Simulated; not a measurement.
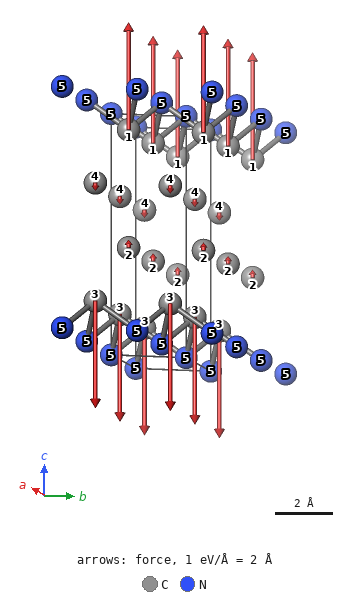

Starting geometry of a crystal of C4N (a generated structure, set up in P-3m1) (coarse preliminary run) with the computed forces as red arrows. A ball-and-stick model of the cell of the calculation, repeated 3 × 2 × 1 with one cell outlined, seen from a free direction.

Level of theory: DFT PBE, scalar-relativistic, plane waves, PAW.

Input
```yaml
crystal:
  lattice:
    - [2.70480966, 0.0, 0.0]
    - [-1.35240483, 2.34243388, 0.0]
    - [0.0, 0.0, 8.6972651]
  atoms:
    - { symbol: C, position: [0.33333333, 0.66666667, 0.86585528] }
    - { symbol: C, position: [0.33333333, 0.66666667, 0.37679535] }
    - { symbol: C, position: [0.66666667, 0.33333333, 0.13414472] }
    - { symbol: C, position: [0.66666667, 0.33333333, 0.62320465] }
    - { symbol: "N", position: [0.0, 0.0, 0.0] }
basis:
  ecutwfc: 420
kpoints:
  mp_grid: { grid: [6, 6, 2] }
hamiltonian:
  xc: pbe
scf:
  occupations: { method: gaussian, width: 0.1 }
  lower_state_search: "off"
output:
  forces: true
  stress: true
  eigenvalues: true
relax:
  adjacent_minimum: "off"
  f_tol: 0.04
  max_steps: 70
  cell: { stress_tol: 0.4 }
```

Command:
```bash
dft run input.yaml --threads 1 --pin off --max-ram 2560MiB --backend cpu --events-out ev --progress --plain --runs-dir out
```

### What follows when this structure is relaxed?

It isn't relaxed: the largest force vector, on C atoms, is 1.94 eV/Å. Measured relative to the changing cell, the final displacements run against the starting forces (cosine between the two patterns −0.97). The largest moves relative to the cell, 1.94 Å, are those of C1 and C3. C1 goes along −c. N stays in place. The drawn cell changes as follows: a = b 2.705 → 2.434 Å (−10.0 %), c 8.697 → 10.611 Å (+22.0 %); the volume changes by −1.2 %. Near-neighbour distances that change, for instance: C1–N5 1.949 → 3.645 Å, C1–C4 2.625 → 1.405 Å. New near contacts form: C1–C4 (2.63 → 1.41 Å), C2–C3 (2.63 → 1.41 Å). The space group (tolerance 0.01 Å) goes from P-3m1 (No. 164) to P6/mmm (No. 191). Over 26 accepted moves (29 points after the start) the energy falls by 16.966 eV per cell of the calculation. Largest force component: 1.9 eV/Å at the start, 0.0037 eV/Å at the end. Pressure: −29.51 GPa at the start and 0.07 GPa at the end. At 3 points the geometry stayed and the basis and grid were re-selected for the new cell (energy shift of 29.3 meV per cell of the calculation at most each time).

Limits of the set-up: the k-point mesh may be coarse for a cell with partly filled bands.

Run time: the PBE cell relaxation behind this (5 atoms in its input) needed 22 s of wall time on one thread of Intel Xeon Platinum 8488C (Sapphire Rapids), with a peak memory of 0.37 GiB. The host was shared, so the time is rough. The program was a development build.
